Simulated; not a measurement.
**Cd2P3Cl: one candidate structure**

Where does Cd2P3Cl go from the start given, ScCo3B2 type (P6/mmm, No. 191)?

Program: an electronic-structure code. Level of theory: DFT PBE, scalar-relativistic, plane waves, PAW. These are calculated values, not measurements.

## Step 1: The starting structure

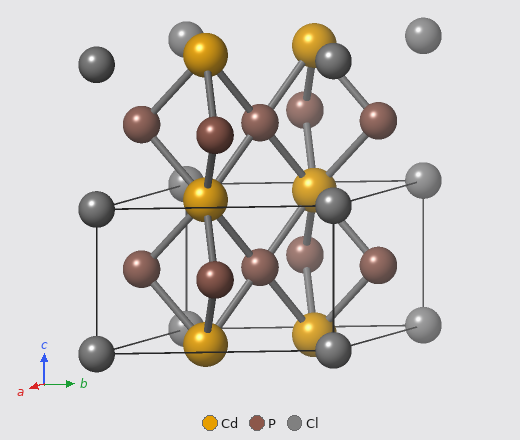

Start, viewed slightly off an axis; cadmium amber, phosphorus brown, chlorine grey. 1×1×2 cells are drawn. Atoms on the faces are drawn again on the opposite ones.

Structure file:

```
Cd P Cl
1.0
     6.34691    0.00000    0.00000
    -3.17346    5.49659    0.00000
     0.00000    0.00000    3.86475
Cd P Cl
2 3 1
Cartesian
  0.0000 3.6644 0.0000
  3.1735 1.8322 0.0000
  3.1735 0.0000 1.9324
  1.5867 2.7483 1.9324
  -1.5867 2.7483 1.9324
  0.0000 0.0000 0.0000
```

## Step 2: Probe: one point at the start

File input.yaml:

```yaml
crystal:
  lattice:
    - [6.3469103387, 0.0, 0.0]
    - [-3.1734551694, 5.4965855889, 0.0]
    - [0.0, 0.0, 3.8647472008]
  atoms:
    - { symbol: Cd, position: [0.3333333333, 0.6666666667, 0.0] }
    - { symbol: Cd, position: [0.6666666667, 0.3333333333, 0.0] }
    - { symbol: P, position: [0.5, 0.0, 0.5] }
    - { symbol: P, position: [0.5, 0.5, 0.5] }
    - { symbol: P, position: [0.0, 0.5, 0.5] }
    - { symbol: Cl, position: [0.0, 0.0, 0.0] }
basis:
  ecutwfc: 420
kpoints:
  mp_grid: { grid: [3, 3, 6] }
hamiltonian:
  xc: pbe
scf:
  occupations: { method: gaussian, width: 0.1 }
  lower_state_search: "off"
output:
  forces: true
  stress: true
  eigenvalues: true
```

Run with:

```console
> dft run input.yaml --threads 1 --pin off --max-ram 2560MiB --backend cpu --events-out ev --progress --plain --runs-dir out
```

Output (excerpt; [...] marks lines left out):

```text
[...]
SCF converged after 8 iterations
Free energy (F): -19852.108529 eV
[...]
E sigma→0 (E₀):  -19852.094171 eV
Entropy (-TS):   -0.028715 eV (-4.786 meV/atom)
Fermi energy:    7.309340 eV
[...]
--- Forces (eV/Å), atoms counted from 1 ---
  atom   1  Cd    -0.00000000    -0.00000000    -0.00000000
  atom   2  Cd     0.00000000     0.00000000     0.00000000
  atom   3  P     -0.00000000     0.00000000     0.00000000
  atom   4  P     -0.00000000     0.00000000     0.00000000
  atom   5  P     -0.00000000     0.00000000     0.00000000
  atom   6  Cl     0.00000000     0.00000000     0.00000000
[...]
--- Stress (GPa, compression-positive) ---
       -3.449876       0.000000       0.000000
        0.000000      -3.449876       0.000000
        0.000000       0.000000       8.513207
  P = ⅓ Tr σ = 0.5378 GPa (5.378 kbar)
--- Band table (eV; the first three rows and the last of 12) ---
[...]
```

It took 3.5 s on 1 thread of Arm Neoverse V2, shared host; peak memory 0.38 GiB.

Read-out: pressure 0.5 GPa, largest force 0.00 eV/Å, gap on this mesh none (metal). By this gap the next run takes a mesh of 6×6×10.

[end of part 1 of 4]
